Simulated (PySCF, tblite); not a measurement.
**β–Propiolactone (C₃H₄O₂): isotopologues and vibrational averages**

How do isotopes change the rotational constants and shieldings of β–Propiolactone (C₃H₄O₂) (`O=C1CCO1`)?

Computed with tblite 0.8.0 (tight binding) and PySCF 2.14.0 (DFT, with response routines of our own); each step states its level. Atoms count from 0 throughout.

### 1 The molecule as given

9 atoms, charge 0, multiplicity 1; geometry from: force field or distance geometry start.

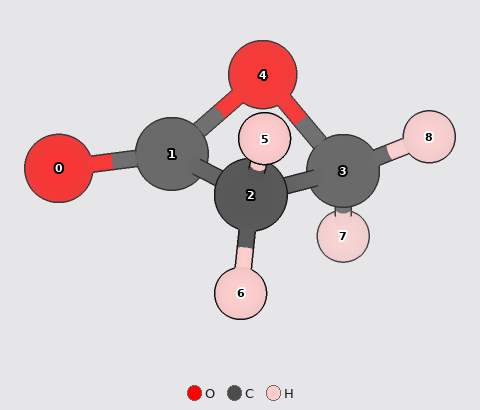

The starting geometry (oxygen red, carbon dark grey, hydrogen pink), atoms numbered.

### 2 GFN2-xTB relaxation, lowest of a short conformer search

The job: settings as JSON, then the geometry in Å.

```
{"job": {"xc": "GFN2-xTB", "basis": "xTB", "kind": "relax"}, "charge": 0, "multiplicity": 1}
O      2.050500    -1.089400    -0.553500
C      0.925400    -0.584400    -0.079000
C      0.303300     0.700200    -0.005100
C     -0.953300    -0.137000     0.053000
O     -0.103400    -1.091700     0.767500
H      0.430400     1.274000     0.898500
H      0.387400     1.293900    -0.973300
H     -1.216000    -0.563500    -0.890300
H     -1.770200     0.221700     0.681500
```

Launch:

```sh
> OMP_NUM_THREADS=1 python ens_run.py task.json out
```

One launch serves the whole session.

Output:

```text
step      E/eV     max force
  0    -449.30269    8.173
  1    -449.90019   11.768
  2    -450.37722    3.418
  3    -450.52090    1.739
  4    -450.61998    1.197
  5    -450.64169    0.792
  6    -450.69346    0.991
  7    -450.73174    1.310
  8    -450.78057    1.223
  9    -450.81681    0.825
 10    -450.84845    0.575
 11    -450.87868    0.700
 12    -450.92818    0.751
 13    -450.97264    0.861
 14    -450.99787    0.506
 15    -451.00553    0.653
 16    -451.01318    0.544
 17    -451.01627    0.255
 18    -451.01916    0.096
 19    -451.02147    0.112
 20    -451.02236    0.092
 21    -451.02309    0.069
 22    -451.02401    0.063
 23    -451.02482    0.055
 24    -451.02515    0.032
 25    -451.02527    0.034
 26    -451.02535    0.039
 27    -451.02544    0.034
 28    -451.02551    0.028
 29    -451.02556    0.018
 30    -451.02558    0.011
 31    -451.02560    0.006
 32    -451.02560    0.005
 33    -451.02560    0.005
 34    -451.02561    0.004
 35    -451.02561    0.002
```

Relaxing gained 1.723 eV and moved the atoms by 0.39 Å on average (rms).

### 3 Tight optimisation and Hessian

The job: settings as JSON, then the geometry in Å.

```
{"job": {"xc": "PBE0", "basis": "pcSseg-1", "grid": 2, "temperatures": [298.15, 700], "kind": "geom"}, "charge": 0, "multiplicity": 1}
O      2.135651    -0.980949     0.013656
C      1.008272    -0.612147     0.019268
C      0.283715     0.716970    -0.111431
C     -0.962253    -0.160621     0.052318
O     -0.133547    -1.332796     0.159407
H      0.483048     1.422871     0.690045
H      0.404151     1.206803    -1.073771
H     -1.622222    -0.227287    -0.813096
H     -1.542568    -0.008868     0.962884
```

Output:

```text
step   0  E = -7260.9363561 eV  max force = 0.55243
step   1  E = -7260.9455117 eV  max force = 0.20469
step   2  E = -7260.9460975 eV  max force = 0.01399
step   3  E = -7260.9461024 eV  max force = 0.00160
step   4  E = -7260.9461024 eV  max force = 0.00021
step   5  E = -7260.9461024 eV  max force = 0.00021
harmonic wavenumbers (cm-1): 184.5 503.8 521.5 767.7 807.6 916.7 995.2 1042.8 1063.0 1145.2 1168.0 1202.7 1231.0 1361.4 1443.6 1519.6 1960.3 3098.8 3106.2 3158.5 3172.5
```

It took 4 min on 1 thread of Arm Neoverse V2, shared host; peak memory 0.57 GiB.

### 4 Displacements along the modes, parent

The job: settings as JSON, then the geometry in Å.

```
{"job": {"xc": "PBE0", "basis": "pcSseg-1", "grid": 2, "temperatures": [298.15, 700], "kind": "vib", "mass_numbers": [16, 12, 12, 12, 16, 1, 1, 1, 1]}, "charge": 0, "multiplicity": 1}
O      2.131868    -0.989300     0.015257
C      1.010718    -0.604148     0.018174
C      0.275639     0.718984    -0.111247
C     -0.963762    -0.155898     0.051832
O     -0.128272    -1.339564     0.159524
H      0.489083     1.428152     0.693161
H      0.409302     1.210666    -1.078696
H     -1.625182    -0.231826    -0.815287
H     -1.545147    -0.013091     0.966564
```

Output:

```text
mode    cm-1    km/mol   phi_rrr   E(+)/cm-1  E(-)/cm-1
  1    184.47     0.00       0.2      35.33      35.40
  2    503.85     4.28      12.2      91.31      90.23
  3    521.52     3.41      -2.5      95.57      95.48
  4    767.72     0.49      37.0     139.51     136.84
  5    807.62     4.31      -0.1     146.67     146.81
  6    916.71     2.21      40.4     166.52     163.55
  7    995.15    91.12     227.7     187.61     171.28
  8   1042.82     3.05     174.6     194.15     181.58
  9   1062.98     4.87       0.7     191.50     191.59
 10   1145.17   161.90    -149.0     201.04     211.58
 11   1167.98     0.92       0.3     211.11     210.90
 12   1202.66     0.00       0.9     216.79     216.67
 13   1230.96    21.22      35.4     223.48     221.09
 14   1361.37    31.99     -11.2     245.05     245.69
 15   1443.62    21.90     -61.3     257.90     262.33
 16   1519.59     0.27     -94.1     270.37     277.22
 17   1960.29   507.53     559.0     373.86     333.68
 18   3098.79    24.75    1119.2     600.22     519.75
 19   3106.17     0.37    1181.8     603.79     518.86
 20   3158.50     6.42       8.0     570.44     569.89
 21   3172.49     6.90      -1.2     572.60     572.75
```

It took 4.3 min on 1 thread of Arm Neoverse V2, shared host; peak memory 0.57 GiB.

### 5 Displacements along the modes, 13C at atom 1

Changed since step 4:

```diff
@@ -1,2 +1,2 @@
-{"job": {"xc": "PBE0", "basis": "pcSseg-1", "grid": 2, "temperatures": [298.15, 700], "kind": "vib", "mass_numbers": [16, 12, 12, 12, 16, 1, 1, 1, 1]}, "charge": 0, "multiplicity": 1}
+{"job": {"xc": "PBE0", "basis": "pcSseg-1", "grid": 2, "temperatures": [298.15, 700], "kind": "vib", "mass_numbers": [16, 13, 12, 12, 16, 1, 1, 1, 1]}, "charge": 0, "multiplicity": 1}
 O      2.131868    -0.989300     0.015257
```

Output:

```text
mode    cm-1    km/mol   phi_rrr   E(+)/cm-1  E(-)/cm-1
  1    184.38     0.00      -0.1      35.38      35.30
  2    502.14     4.24     -12.1      89.93      91.00
  3    512.38     3.51       2.4      93.72      93.82
  4    762.63     0.64      37.5     138.62     135.90
  5    805.13     4.26      -0.0     146.23     146.37
  6    914.26     1.18      49.0     166.39     162.80
  7    994.52    94.01    -221.2     171.40     187.26
  8   1041.47     4.79    -173.7     181.36     193.88
  9   1052.77     4.30       0.8     189.70     189.78
 10   1123.26   160.41     164.2     208.18     196.53
 11   1167.83     1.00       0.5     211.08     210.86
 12   1202.00     0.02       0.9     216.68     216.55
 13   1230.35    20.34     -33.7     221.07     223.32
 14   1354.62    22.92     -21.2     243.53     244.88
 15   1443.60    21.44      61.4     262.33     257.89
 16   1519.46     0.28     -94.3     270.34     277.20
 17   1910.49   477.40    -546.4     325.13     364.40
 18   3098.78    24.94   -1121.2     519.68     600.29
 19   3106.15     0.39   -1182.9     518.82     603.83
 20   3158.50     6.42       8.0     570.44     569.89
 21   3172.49     6.90       1.2     572.75     572.60
```

It took 4.1 min on 1 thread of Arm Neoverse V2, shared host; peak memory 0.57 GiB.

### 6 Vibrational averages by isotopologue

The job: settings as JSON, then the geometry in Å.

```
{"job": {"xc": "PBE0", "basis": "pcSseg-1", "grid": 2, "temperatures": [298.15, 700], "kind": "iso"}, "charge": 0, "multiplicity": 1}
O      2.131868    -0.989300     0.015257
C      1.010718    -0.604148     0.018174
C      0.275639     0.718984    -0.111247
C     -0.963762    -0.155898     0.051832
O     -0.128272    -1.339564     0.159524
H      0.489083     1.428152     0.693161
H      0.409302     1.210666    -1.078696
H     -1.625182    -0.231826    -0.815287
H     -1.545147    -0.013091     0.966564
```

Output:

```text
parent
  Be/MHz 12567.558 5299.426 3914.474
  B0/MHz 12461.174 5268.808 3888.626
  ZPE/cm-1 15185.2
  <sigma>(0 K)/ppm -112.174 13.555 140.110 122.253 25.342 27.541 27.540 26.787 26.787
13C at atom 1
  Be/MHz 12566.591 5282.674 3905.233
  B0/MHz 12460.926 5252.453 3879.699
  ZPE/cm-1 15128.6
  <sigma>(0 K)/ppm -111.952 13.591 140.137 122.258 25.500 27.542 27.542 26.788 26.788
```

Rotational constants (MHz) at equilibrium and in the ground state:

```tsv
isotopologue	Be	B0	zero-point change (cm⁻¹)
parent	12567.6, 5299.4, 3914.5	12461.2, 5268.8, 3888.6	0.0
13C at atom 1	12566.6, 5282.7, 3905.2	12460.9, 5252.5, 3879.7	-56.6
```

Shieldings of the first species (ppm): at equilibrium, the vibrational parts at 0 K, and the averages:

```tsv
atom	equilibrium	anharmonic	harmonic	0 K	298.15 K	700 K
O0	-102.92	-2.91	-6.35	-112.17	-112.78	-115.74
C1	15.37	-0.71	-1.11	13.56	13.35	12.62
C2	144.77	-1.66	-3.00	140.11	139.82	138.68
C3	126.88	-1.45	-3.18	122.25	122.10	121.37
O4	38.57	-4.88	-8.35	25.34	25.25	22.58
H5	28.18	-0.14	-0.51	27.54	27.53	27.46
H6	28.18	-0.14	-0.51	27.54	27.53	27.46
H7	27.42	-0.15	-0.48	26.79	26.79	26.72
H8	27.42	-0.15	-0.48	26.79	26.79	26.72
```

Isotope effects on the shieldings at 0 K (ppb; positive means more shielded):

```tsv
atom	13C at atom 1
O0	222
C1	35
C2	26
C3	5
O4	157
H5	1
H6	1
H7	0
H8	0
```

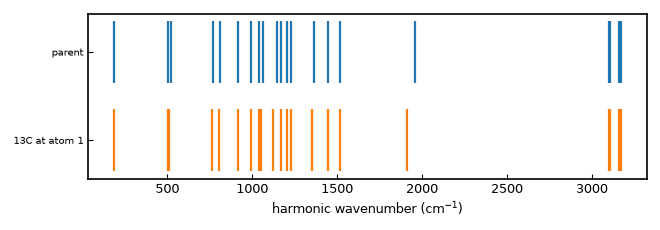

Harmonic wavenumbers of each isotopologue.

### 7 Tight optimisation and Hessian, xc BLYP; basis def2-SVP

The job: settings as JSON, then the geometry in Å.

```
{"job": {"xc": "BLYP", "basis": "def2-SVP", "grid": 2, "temperatures": [298.15, 700], "j": false, "kind": "geom"}, "charge": 0, "multiplicity": 1}
O      2.135651    -0.980949     0.013656
C      1.008272    -0.612147     0.019268
C      0.283715     0.716970    -0.111431
C     -0.962253    -0.160621     0.052318
O     -0.133547    -1.332796     0.159407
H      0.483048     1.422871     0.690045
H      0.404151     1.206803    -1.073771
H     -1.622222    -0.227287    -0.813096
H     -1.542568    -0.008868     0.962884
```

Output:

```text
step   0  E = -7262.1280800 eV  max force = 1.70694
step   1  E = -7262.2218313 eV  max force = 0.21032
step   2  E = -7262.2231006 eV  max force = 0.02498
step   3  E = -7262.2231328 eV  max force = 0.00352
step   4  E = -7262.2231333 eV  max force = 0.00086
step   5  E = -7262.2231333 eV  max force = 0.00086
step   6  E = -7262.2231334 eV  max force = 0.00028
harmonic wavenumbers (cm-1): 181.8 473.9 494.0 726.5 775.9 853.7 889.6 982.1 1013.8 1057.3 1111.9 1152.4 1171.0 1291.6 1387.3 1456.6 1882.7 2989.2 3005.0 3049.0 3065.7
```

Wall time 4.1 min (1 thread of Arm Neoverse V2, shared host); peak memory 0.49 GiB.

### 8 Displacements along the modes, xc BLYP; basis def2-SVP; parent

The job: settings as JSON, then the geometry in Å.

```
{"job": {"xc": "BLYP", "basis": "def2-SVP", "grid": 2, "temperatures": [298.15, 700], "j": false, "kind": "vib", "mass_numbers": [16, 12, 12, 12, 16, 1, 1, 1, 1]}, "charge": 0, "multiplicity": 1}
O      2.166783    -1.006687     0.015969
C      1.033198    -0.613426     0.018303
C      0.278173     0.728161    -0.112487
C     -0.978020    -0.156766     0.052573
O     -0.129067    -1.364742     0.162493
H      0.490821     1.447902     0.701241
H      0.410050     1.227768    -1.091483
H     -1.649398    -0.229710    -0.825063
H     -1.568293    -0.008523     0.977736
```

Output:

```text
mode    cm-1    km/mol   phi_rrr   E(+)/cm-1  E(-)/cm-1
  1    181.81     0.00      -1.0      34.68      34.78
  2    473.87     2.60      13.6      85.98      84.75
  3    494.03     1.81       2.7      90.40      90.60
  4    726.48     1.35      52.0     132.64     128.88
  5    775.89     2.52       0.0     140.89     141.09
  6    853.68     5.42      95.4     157.16     150.26
  7    889.61    79.48     137.8     165.24     155.41
  8    982.14     0.91    -193.9     169.99     183.97
  9   1013.85     2.44      -0.9     182.79     182.66
 10   1057.31   138.23     149.4     195.76     185.18
 11   1111.89     0.34      -0.7     200.79     201.13
 12   1152.35     0.04       1.5     207.74     207.62
 13   1170.97    11.64     -26.4     210.77     212.44
 14   1291.62    21.65     -22.4     232.21     233.57
 15   1387.26     9.43     -62.8     247.72     252.25
 16   1456.60     1.10     -90.5     259.14     265.74
 17   1882.69   402.46    -571.1     319.28     360.34
 18   2989.22    34.20   -1318.5     493.42     588.17
 19   3005.05     2.89   -1314.4     496.32     590.80
 20   3048.96    12.20      -2.2     551.15     551.29
 21   3065.74     9.10       0.5     554.19     554.24
```

Run time: 3.8 min. Hardware: 1 thread of Arm Neoverse V2, shared host; peak memory 0.49 GiB.

### 9 Displacements along the modes, xc BLYP; basis def2-SVP; 13C at atom 1

Changed since step 8:

```diff
@@ -1,2 +1,2 @@
-{"job": {"xc": "BLYP", "basis": "def2-SVP", "grid": 2, "temperatures": [298.15, 700], "j": false, "kind": "vib", "mass_numbers": [16, 12, 12, 12, 16, 1, 1, 1, 1]}, "charge": 0, "multiplicity": 1}
+{"job": {"xc": "BLYP", "basis": "def2-SVP", "grid": 2, "temperatures": [298.15, 700], "j": false, "kind": "vib", "mass_numbers": [16, 13, 12, 12, 16, 1, 1, 1, 1]}, "charge": 0, "multiplicity": 1}
 O      2.166783    -1.006687     0.015969
```

Output:

```text
mode    cm-1    km/mol   phi_rrr   E(+)/cm-1  E(-)/cm-1
  1    181.72     0.00      -1.0      34.65      34.75
  2    472.49     2.51      13.5      85.73      84.51
  3    485.01     1.87       2.6      88.67      88.87
  4    721.43     1.64     -52.5     127.95     131.76
  5    773.52     2.49       0.1     140.47     140.68
  6    850.58     6.48     104.7     156.95     149.37
  7    889.24    80.14     129.1     164.85     155.65
  8    981.01     3.00     193.1     183.74     169.80
  9   1004.81     2.16      -1.1     181.20     181.08
 10   1035.37   132.33     162.6     192.29     180.75
 11   1111.82     0.36      -0.7     200.78     201.11
 12   1151.73     0.06      -1.4     207.50     207.63
 13   1170.93    11.71     -25.9     210.78     212.42
 14   1287.05    16.24     -27.6     231.25     232.97
 15   1387.25     9.54      62.8     252.25     247.72
 16   1456.48     1.23      90.7     265.72     259.11
 17   1835.18   378.31     557.6     351.27     311.18
 18   2989.20    34.47    1318.9     588.19     493.41
 19   3005.04     2.89    1314.7     590.81     496.31
 20   3048.96    12.20      -2.2     551.15     551.29
 21   3065.74     9.10       0.5     554.19     554.24
```

Run time: 3.8 min. Hardware: 1 thread of Arm Neoverse V2, shared host; peak memory 0.49 GiB.

### 10 Vibrational averages by isotopologue, second settings

The job: settings as JSON, then the geometry in Å.

```
{"job": {"xc": "BLYP", "basis": "def2-SVP", "grid": 2, "temperatures": [298.15, 700], "j": false, "kind": "iso"}, "charge": 0, "multiplicity": 1}
O      2.166783    -1.006687     0.015969
C      1.033198    -0.613426     0.018303
C      0.278173     0.728161    -0.112487
C     -0.978020    -0.156766     0.052573
O     -0.129067    -1.364742     0.162493
H      0.490821     1.447902     0.701241
H      0.410050     1.227768    -1.091483
H     -1.649398    -0.229710    -0.825063
H     -1.568293    -0.008523     0.977736
```

Output:

```text
parent
  Be/MHz 12186.612 5128.513 3788.814
  B0/MHz 12073.364 5094.02 3760.064
  ZPE/cm-1 14505.5
  <sigma>(0 K)/ppm -84.973 24.435 139.892 121.496 7.080 27.545 27.545 26.779 26.780
13C at atom 1
  Be/MHz 12185.536 5112.074 3779.731
  B0/MHz 12073.082 5078.017 3751.324
  ZPE/cm-1 14452.3
  <sigma>(0 K)/ppm -84.744 24.476 139.918 121.500 7.255 27.546 27.546 26.780 26.780
```

It took 12 min on 1 thread of Arm Neoverse V2, shared host; peak memory 0.57 GiB. This counts the runs that the step sums up.

Rotational constants (MHz) at equilibrium and in the ground state:

```tsv
isotopologue	Be	B0	zero-point change (cm⁻¹)
parent	12186.6, 5128.5, 3788.8	12073.4, 5094.0, 3760.1	0.0
13C at atom 1	12185.5, 5112.1, 3779.7	12073.1, 5078.0, 3751.3	-53.2
```

Shieldings of the first species (ppm): at equilibrium, the vibrational parts at 0 K, and the averages:

```tsv
atom	equilibrium	anharmonic	harmonic	0 K	298.15 K	700 K
O0	-75.50	-2.85	-6.63	-84.97	-85.54	-88.55
C1	26.50	-0.96	-1.11	24.44	24.17	23.23
C2	145.16	-1.97	-3.30	139.89	139.56	138.20
C3	126.73	-1.79	-3.44	121.50	121.28	120.31
O4	22.17	-6.38	-8.70	7.08	6.77	2.68
H5	28.21	-0.16	-0.51	27.55	27.53	27.43
H6	28.21	-0.16	-0.51	27.54	27.53	27.44
H7	27.43	-0.17	-0.48	26.78	26.77	26.70
H8	27.43	-0.17	-0.48	26.78	26.77	26.70
```

Isotope effects on the shieldings at 0 K (ppb; positive means more shielded):

```tsv
atom	13C at atom 1
O0	229
C1	41
C2	27
C3	5
O4	175
H5	1
H6	1
H7	1
H8	1
```

### 11 Results

```
                  quantity                        value
               point group                           Cs
   B0 of the first species  12461.2, 5268.8, 3888.6 MHz
         zero-point energy                   15185 cm⁻¹
zero-point change of σ(O4)                   -13.23 ppm
```

**Reading.** Zero-point motion changes the shielding of O4 most, by -13.23 ppm. The largest secondary isotope effect is 222 ppb on O0, 1 bond from the change (13C at atom 1). The job flags a low mode; perturbation theory is less sure for low modes.
